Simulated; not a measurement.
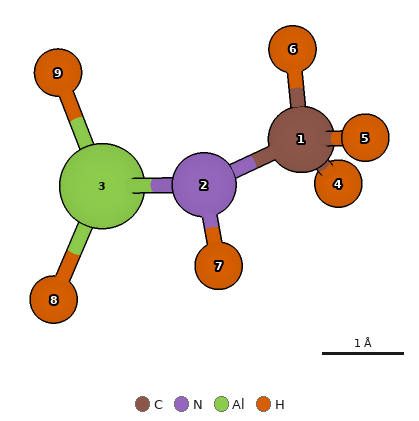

Figure 1. The starting structure (ball-and-stick view, seen at a tilt; atoms are numbered from 1 in the order of the input). Sticks mark near contacts. Bond lengths as drawn: Al–H 1.60 to 1.63 Å, Al–N 1.92 Å, C–H 1.07 to 1.16 Å, C–N 1.39 Å and H–N 1.05 Å.

## Geometry relaxation, with input and output: CH6AlN

- system: CH6AlN
- method: RKS BHLYP-D4/cc-pVDZ

It belongs to a series of runs on one base structure; here: end point A relaxed.

**Input file**
```yaml
crystal:
  periodic: [false, false, false]
  atoms:
    - { symbol: C, position_ang: [-0.339, 0.8604, -0.7334] }
    - { symbol: "N", position_ang: [0.7833, 0.232, -0.1967] }
    - { symbol: Al, position_ang: [0.2352, -1.034, 1.1376] }
    - { symbol: H, position_ang: [-1.0102, 0.1827, -1.2121] }
    - { symbol: H, position_ang: [-0.0638, 1.6179, -1.5449] }
    - { symbol: H, position_ang: [-0.9136, 1.4922, 0.0487] }
    - { symbol: H, position_ang: [1.2627, -0.306, -0.9645] }
    - { symbol: H, position_ang: [0.625, -2.57, 0.9428] }
    - { symbol: H, position_ang: [-0.491, -0.5215, 2.5053] }
basis:
  gaussian: { orbitals: cc-pVDZ }
hamiltonian:
  xc: bhlyp
  dispersion: d4
relax:
  f_tol: 0.015
  max_steps: 40
```

Hardware: 1 CPU thread, shared host.

Command:
```bash
dft run input.yaml --threads 1 --pin off --max-ram 2048MiB --backend cpu --events-out ev --progress --plain --runs-dir out
```

**The program's output**
```
Error: YAML parse error: error: line 16 column 7: hamiltonian.xc: unknown variant `bhlyp`, expected one of `lda`, `lda-pw`, `pw92`, `pbe`, `pbesol`, `rpbe`, `revpbe`, `blyp`, `pbe0`, `revpbe0`, `b3lyp`, `b3lyp5`, `hse06`, `wpbeh`, `hiss`, `lc_wpbe`, `cam_b3lyp`, `hf`, `r2scan`, `r2scanh`, `r2scan0`, `r2scan50`
  --> <input>:16:7
   |
14 |   gaussian: { orbitals: cc-pVDZ }
15 | hamiltonian:
16 |   xc: bhlyp
   |       ^ hamiltonian.xc: unknown variant `bhlyp`, expected one of `lda`, `lda-pw`, `pw92`, `pbe`, `pbesol`, `rpbe`, `revpbe`, `blyp`, `pbe0`, `revpbe0`, `b3lyp`, `b3lyp5`, `hse06`, `wpbeh`, `hiss`, `lc_wpbe`, `cam_b3lyp`, `hf`, `r2scan`, `r2scanh`, `r2scan0`, `r2scan50`
17 |   dispersion: d4
18 | relax:
   |
```

**Outcome**

- outcome: refused by the program

**Diagnosis**

The program refused the input: “YAML parse error: error: line 16 column 7: hamiltonian.xc: unknown variant `bhlyp`, expected one of `lda`, `lda-pw`, `pw92`, `pbe`, `pbesol`, `rpbe`, `revpbe`, `blyp`, `pbe0`, `revpbe0`, `b3lyp`, `b3lyp5`, `hse06`, `wpbeh`, `hiss`, `lc_wpbe`, `cam_b3lyp`, `hf`, `r2scan`, `r2scanh`, `r2scan0`, `r2scan50` --> …”

The BHLYP-D4/cc-pVDZ relaxation behind this (9 atoms in its input) lasted 0.01 s of wall time on one thread (processor not recorded). The program was a development build.
